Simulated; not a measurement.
System: KLuSeS (built on the sites of a database entry of KLuS2), space group R3m.

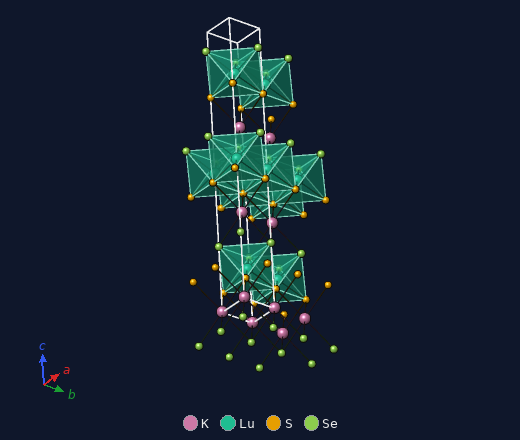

The structure (potassium pink, lutetium teal, sulfur orange, selenium green). 1×2×1 conventional cells are drawn. Some periodic images of atoms are drawn too.

Symmetry: R3m, No. 160, trigonal system. The conventional cell has a = 3.985 Å, b = 3.985 Å, c = 22.185 Å, α = 90.00°, β = 90.00°, γ = 120.00°. Nearest to K lie 3 S at 3.16 Å and 3 Se at 3.21 Å. Nearest to Lu lie 3 S at 2.70 Å and 3 Se at 2.79 Å. Nearest to S lie 3 Lu at 2.70 Å and 3 K at 3.16 Å. Nearest to Se lie 3 Lu at 2.79 Å and 3 K at 3.21 Å. Farther neighbours and most contacts between anions are not listed.

```
K Lu S Se
1.0
     1.99271    1.15049    7.39508
    -1.99271    1.15049    7.39508
     0.00000   -2.30098    7.39508
K Lu S Se
1 1 1 1
Direct
  0.99768 0.99768 0.99768
  0.50340 0.50340 0.50340
  0.23341 0.23341 0.23341
  0.76551 0.76551 0.76551
```

Computed with an electronic-structure code: DFT PBEsol, scalar-relativistic, plane waves, PAW. Run with cutoff 420 eV, 9×9×9 k-mesh, fixed occupations. Spin-orbit coupling is left out, which can matter for the heavy elements here. The starting cell was built on a prototype and not taken from a measurement, so the phase need not exist.

Q: What does the calculation give for the high-frequency dielectric tensor?

With one main axis (trigonal system), two principal values must be equal and the third, along that axis, is free. The principal values of the high-frequency dielectric tensor are 4.43, 6.07 and 6.07.

High-frequency dielectric tensor:

```
6.07 0.00 0.00
0.00 6.07 0.00
0.00 0.00 4.43
```

Measured cost: 9.7 min on 8 threads of Arm Neoverse V2, shared host (DFPT phonons and Raman tensors, PBEsol, KLuSeS, 4 atoms, k-mesh 9×9×9, cutoff 420 eV).

[Logs are printed without paths, hosts, clocks, repeated set-up lines and the standing remarks that a program may print on its own settings, such as how far it seeks lower states.]

[Hosts, paths, dates, database ids (printed as entryN), source tags and the programs' standing remarks are cut or masked in the printed files.]
